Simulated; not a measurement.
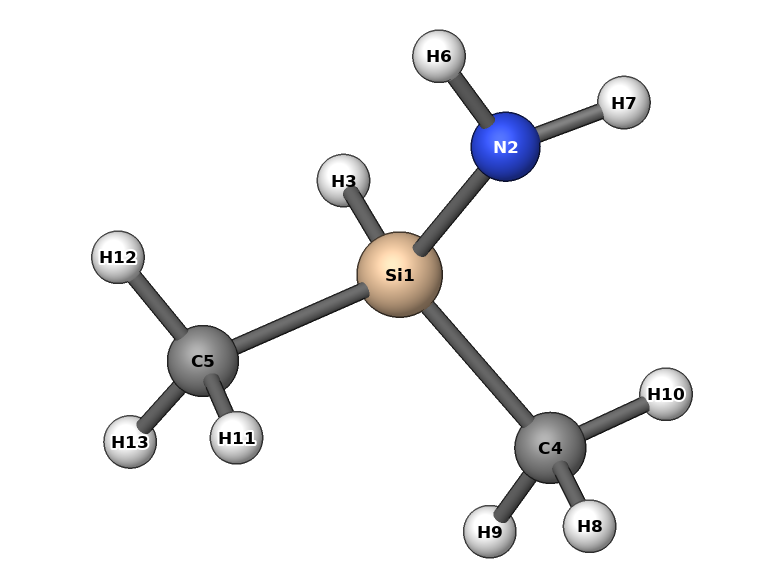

The questions are on Mulliken charges. Computed geometry: PBE0-D4/def2-TZVP optimisation. Method: RKS PBE0-D4/def2-TZVP.

Question: Which atom carries the highest charge (most positive or least negative)?

Answer: Si1 (0.43 e).

Question: And the lowest?

Answer: N2 (−0.63 e).

List the Mulliken charges.

| atom | value (e) |
| --- | --- |
| Si1 | 0.43 |
| N2 | −0.63 |
| H3 | −0.08 |
| C4 | −0.49 |
| C5 | −0.49 |
| H6 | 0.23 |
| H7 | 0.23 |
| H8 | 0.14 |
| H9 | 0.13 |
| H10 | 0.13 |
| H11 | 0.14 |
| H12 | 0.13 |
| H13 | 0.13 |

Mulliken values depend strongly on the basis set and can even reverse the polarity of a bond.

Run time: the PBE0-D4/def2-TZVP run behind this (13 atoms in its input) took 25 s (wall time) on 4 threads (processor not recorded). The program was a development build.
